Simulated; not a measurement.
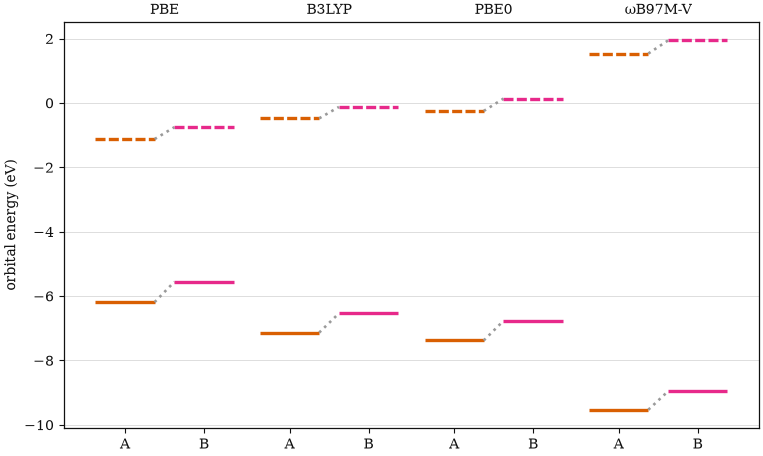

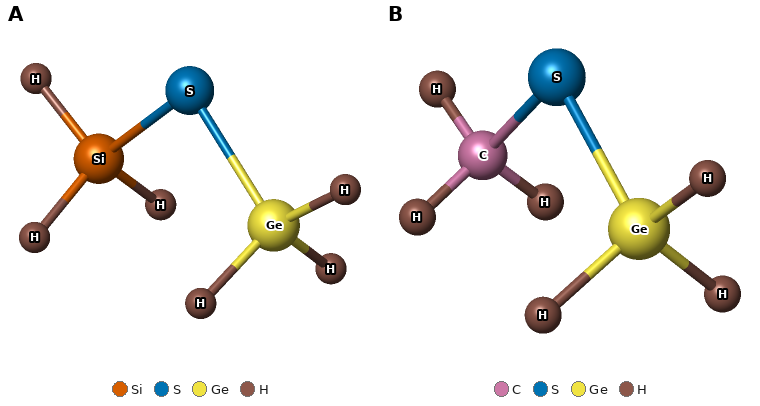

One change: A, GeSiH₆S (SMILES [SiH3][S][GeH3]), becomes B, CH₆GeS (SMILES C[S][GeH3]). SiH₃ on S is replaced by CH₃. HOMO (solid) and LUMO (dashed) computed in def2-TZVPP at PBE0-D4/def2-TZVP geometries, both minima by their frequencies, gas phase. Empty levels above zero depend strongly on the basis.

### What does the change do to HOMO and LUMO?

PBE: the HOMO rises by 0.63 eV, the LUMO rises by 0.37 eV, and the separation goes from 5.06 to 4.80 eV. B3LYP: the HOMO rises by 0.60 eV, the LUMO rises by 0.35 eV, and the separation goes from 6.66 to 6.41 eV. PBE0: the HOMO rises by 0.61 eV, the LUMO rises by 0.39 eV, and the separation goes from 7.13 to 6.90 eV. ωB97M-V: the HOMO rises by 0.57 eV, the LUMO rises by 0.41 eV, and the separation goes from 11.07 to 10.90 eV.

### Do the functionals agree on the effect?

They agree on the direction for both levels; the HOMO shift lies between 0.57 and 0.63 eV and the LUMO shift between 0.35 and 0.41 eV, while the separations themselves differ by up to 6.1 eV between functionals.
